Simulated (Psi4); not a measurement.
**C3H7B (SMILES C=CBC): M06-L/6-31G(d) (spherical functions)**

Aim: the vertical ionisation energy of C3H7B at M06-L/6-31G* (spherical functions), from 2 runs. 

The results are computed with Psi4 1.11.

1 further run of the same task is left out (it didn't finish).

## Step 1: Starting point

The species is C3H7B (11 atoms), meant as a singlet with charge 0. As SMILES, `C=CBC`. Geometry: relaxed at PBE0-D4/def2-TZVP. This is one conformer, not always the lowest.

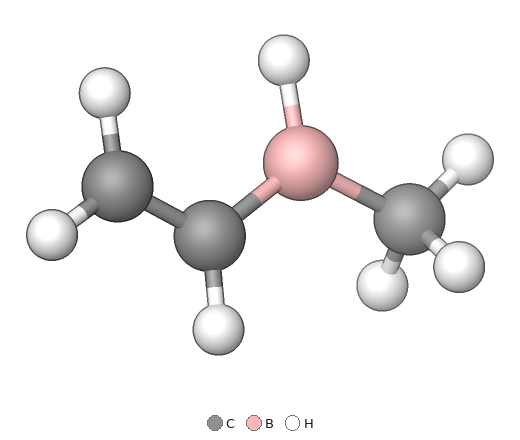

The structure, seen from a chosen angle (carbon grey, boron pink, hydrogen white).

## Step 2: Energy and gradient at M06-L/6-31G(d) (spherical functions)

calc.inp

```
memory 2.2 GB

molecule molecule1 {
  0 1
  C
  C 1 1.336913
  B 2 1.544058 1 121.14888
  C 3 1.56038 2 121.8707 1 179.43695
  H 1 1.086979 2 123.02449 3 -179.72302
  H 1 1.086633 5 116.42518 2 -179.87537
  H 2 1.090512 1 117.61317 6 179.93623
  H 3 1.203028 2 116.65593 7 179.70962
  H 4 1.09793 3 109.73541 8 -122.82646
  H 4 1.08995 9 108.39568 3 -126.93287
  H 4 1.097989 10 108.38955 9 112.9385
  symmetry c1
}

set {
  basis 6-31G*
  puream true
  e_convergence 1e-09
  d_convergence 1e-08
  scf_type pk
  dft_radial_points 99
  dft_spherical_points 590
}

result, w = gradient("m06-l", return_wfn=True)
oeprop(w, "MAYER_INDICES", "LOWDIN_CHARGES", "QUADRUPOLE", title="M06-L")
print_variables()
```

Started as:

```sh
$ psi4 -n 1 calc.inp calc.out
```

calc.out, shortened:

```text
[...]
  Running in c1 symmetry.
[...]
  Nuclear repulsion =   98.722262806250868
[...]
  Multiplicity = 1
[...]
  Nalpha       = 15
  Nbeta        = 15
[...]
    Number of basis functions: 70
[...]
   @RKS iter   1:  -142.98161789569633   -4.38859e-01   1.10503e-02 DIIS/ADIIS
[...]
   @RKS iter  12:  -143.32463406414996   -1.98952e-12   5.10469e-09 DIIS
[...]
    Orbital Energies [Eh]
    ---------------------
    Doubly Occupied:
       1A    -10.069316     2A    -10.038555     3A    -10.023003
       4A     -6.627610     5A     -0.727644     6A     -0.658303
       7A     -0.542959     8A     -0.450386     9A     -0.396775
      10A     -0.376977    11A     -0.359846    12A     -0.341305
      13A     -0.284849    14A     -0.273076    15A     -0.258478
[...]
  @RKS Final Energy:  -143.32463406414996
   => Energetics <=
    Nuclear Repulsion Energy =             98.7222628062508676
    One-Electron Energy =                -386.1928649186939424
    Two-Electron Energy =                 167.0895540286972221
    DFT Exchange-Correlation Energy =     -22.9435859804041087
    Empirical Dispersion Energy =           0.0000000000000000
    VV10 Nonlocal Energy =                  0.0000000000000000
    Total Energy =                       -143.3246340641499614
[...]
  -Total Gradient:
     Atom            X                  Y                   Z
    ------   -----------------  -----------------  -----------------
       1       -0.000089397240    -0.001396918943     0.002730182962
       2       -0.000001909346     0.004343038969    -0.005011875216
       3        0.000057448883     0.000634619254     0.000187063793
       4       -0.000008397634    -0.000878896228     0.003241670877
       5        0.000042664773    -0.001963814099     0.002828897882
       6        0.000046421701     0.002137200282     0.002176659361
       7       -0.000015417703    -0.003201986930    -0.001434763015
       8       -0.000031700806    -0.000655833524    -0.000061386996
       9        0.000961555207    -0.000427755196    -0.001451080142
      10       -0.000004409906     0.001832551236    -0.001823675165
      11       -0.000957809616    -0.000398570860    -0.001436441599
[...]
 Multipole Moments:
 ------------------------------------------------------------------------------------
     Multipole            Electronic (a.u.)      Nuclear  (a.u.)        Total (a.u.)
 ------------------------------------------------------------------------------------
 L = 1.  Multiply by 2.5417464519 to convert [e a0] to [Debye]
 Dipole X            :         -0.0189448            0.0222185            0.0032737
 Dipole Y            :          0.3032440            0.0247934            0.3280374
 Dipole Z            :         -1.3903353            1.3290870           -0.0612483
 Magnitude           :                                                    0.3337223
 L = 2.  Multiply by 1.3450342976 to convert [e a0^2] to [Debye ang]
 Quadrupole XX       :        -25.0262807            5.3920233          -19.6342574
 Quadrupole XY       :          0.1944092           -0.1987545           -0.0043452
[...]
```

Run time: 57 s. Hardware: 1 thread of Intel Xeon Platinum 8259CL at 2.50GHz (Skylake/Cascade Lake), shared host; peak memory 1.6 GiB.

## Step 3: The doublet cation: the energy at UM06-L/6-31G(d) (spherical functions)

c3h7b.xyz

```xyz
11
C3H7B
C     -1.811200     0.396800     0.970100
C     -0.942800    -0.124700     0.097600
B      0.556800     0.239600     0.148600
C      1.587000    -0.368900    -0.853000
H     -2.871700     0.158400     0.964800
H     -1.475800     1.092700     1.734300
H     -1.331100    -0.818800    -0.648500
H      0.894500     1.017600     1.001800
H      1.279900    -0.144300    -1.882900
H      2.618100    -0.040700    -0.722200
H      1.561700    -1.464800    -0.790200
```

run.py

```python
import psi4

psi4.set_memory(2200000000)
psi4.set_num_threads(1)
psi4.core.set_output_file('c3h7b.out', False)

with open('c3h7b.xyz') as f:
    atoms = ''.join(f.readlines()[2:])
molecule = psi4.geometry('1 2\n' + atoms + 'symmetry c1\nno_reorient\nno_com')

psi4.set_options({
    'basis': '6-31G*',
    'reference': 'uks',
    'puream': True,
    'e_convergence': 1e-09,
    'd_convergence': 1e-08,
    'scf_type': 'pk',
    'dft_radial_points': 99,
    'dft_spherical_points': 590,
    'maxiter': 100,
})

E = psi4.energy("M06-L")
print(f'M06-L energy: {E:.10f} Eh')
```

Started as:

```sh
$ python run.py
```

c3h7b.out, shortened:

```text
[...]
  Running in c1 symmetry.
[...]
  Nuclear repulsion =   98.722250610762131
[...]
  Multiplicity = 2
[...]
  Nalpha       = 15
  Nbeta        = 14
[...]
    Number of basis functions: 70
[...]
   @UKS iter   1:  -142.74572806328501   -2.02970e-01   8.55962e-03 DIIS/ADIIS
[...]
   @UKS iter  31:  -142.94720655121529   -6.25278e-13   8.13898e-09 DIIS
[...]
   @S^2 Observed:                7.554646709E-01
[...]
    Orbital Energies [Eh]
    ---------------------
    Alpha Occupied:
       1A    -10.353013     2A    -10.332046     3A    -10.227418
       4A     -6.874222     5A     -1.018214     6A     -0.868394
       7A     -0.801535     8A     -0.709681     9A     -0.654147
      10A     -0.610593    11A     -0.569187    12A     -0.562140
      13A     -0.543858    14A     -0.519345    15A     -0.505549
    Alpha Virtual:
      16A     -0.333822    17A     -0.202934    18A     -0.103076
      19A     -0.083874    20A     -0.049345    21A     -0.039870
      22A     -0.026371    23A     -0.003997    24A      0.034581
      25A      0.066582    26A      0.082527    27A      0.133111
[...]
  @UKS Final Energy:  -142.94720655121529
   => Energetics <=
    Nuclear Repulsion Energy =             98.7222506107621314
    One-Electron Energy =                -378.8528880405198151
    Two-Electron Energy =                 159.8178903839568648
    DFT Exchange-Correlation Energy =     -22.6344595054144371
    Empirical Dispersion Energy =           0.0000000000000000
    VV10 Nonlocal Energy =                  0.0000000000000000
    Total Energy =                       -142.9472065512152881
[...]
 Multipole Moments:
 ------------------------------------------------------------------------------------
     Multipole            Electronic (a.u.)      Nuclear  (a.u.)        Total (a.u.)
 ------------------------------------------------------------------------------------
 L = 1.  Multiply by 2.5417464519 to convert [e a0] to [Debye]
 Dipole X            :          5.5093869           -6.6941658           -1.1847790
 Dipole Y            :         -0.7186237            0.7885827            0.0699590
 Dipole Z            :         -2.8159394            3.1904246            0.3744852
 Magnitude           :                                                    1.2445218
[...]
```

On the terminal:

```text
M06-L energy: -142.9472065512 Eh
```

It took 2.8 min on 1 thread of Intel Xeon Platinum 8259CL at 2.50GHz (Skylake/Cascade Lake), shared host; peak memory 1.6 GiB.

## Step 4: Summary of results

At M06-L/6-31G* (spherical functions):

| quantity | value |
| --- | --- |
| singlet C3H7B: total energy | -143.32463 Eh |
| singlet C3H7B: dipole moment | 0.85 D |
| singlet C3H7B: HOMO energy | -7.03 eV |
| singlet C3H7B: LUMO energy | -1.97 eV |
| singlet C3H7B: HOMO–LUMO gap | 5.06 eV |
| singlet C3H7B: largest force on an atom | 0.341 eV/Å |
| doublet cation: total energy | -142.94721 Eh |
| doublet cation: HOMO energy (highest over α and β) | -13.42 eV |
| doublet cation: LUMO energy (lowest over α and β) | -13.28 eV |
| doublet cation: ⟨S²⟩ | 0.755 |
| vertical ionisation energy (to the doublet cation) | 10.270 eV |

In words: Removing an electron at fixed nuclei costs 10.27 eV (237 kcal/mol). The largest force (singlet C3H7B) is 0.34 eV/Å: the shape isn't a stationary point for this species at this level. The negative HOMO energy of the first species, 7.03 eV, lies 3.24 eV below that difference.
